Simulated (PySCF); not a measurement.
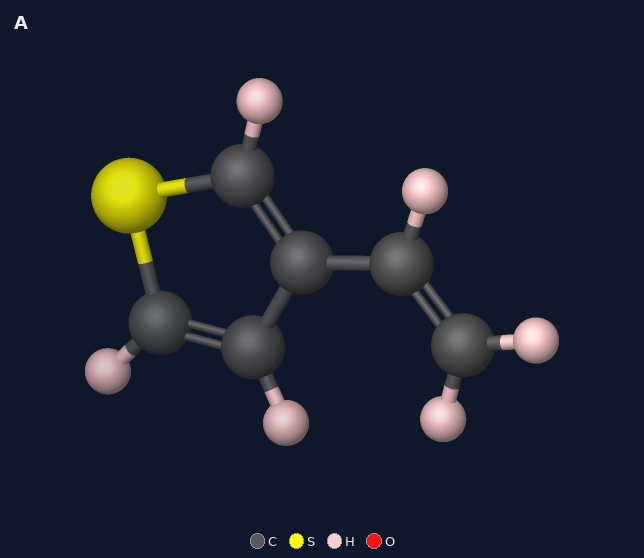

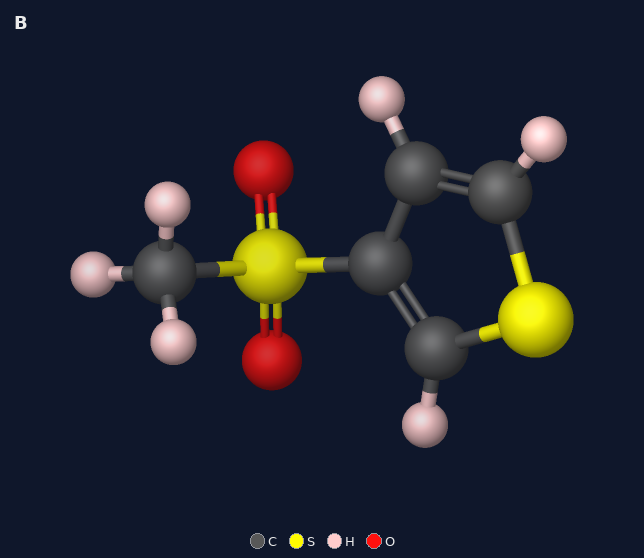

Two related species, optimised with GFN2-xTB; properties computed with PySCF 2.14.0. Both: charge 0, singlet.

**What are A and B?**

A is C6H6S (C=Cc1ccsc1), B is C5H6O2S2 (CS(=O)(=O)c1ccsc1).

Compare them. With CAM-B3LYP/def2-SVPD: dipole moment (D), HOMO–LUMO gap (eV), HOMO energy (Kohn–Sham orbital) (eV), lowest vertical singlet excitation (eV), mean static polarisability (bohr³).

```csv
quantity,A,B
dipole moment (D),0.32,5.07
HOMO–LUMO gap (eV),7.92,8.76
HOMO energy (Kohn–Sham orbital) (eV),−7.65,−9.02
lowest vertical singlet excitation (eV),5.39,5.77
mean static polarisability (bohr³),90.0,99.5
```

Each is one conformer, and no frequency run is at hand to confirm it as a minimum.

Run times: 3 timed runs behind this (inputs of 13 to 15 atoms) took 17 to 62 s of wall time each, on one thread (processor not recorded).
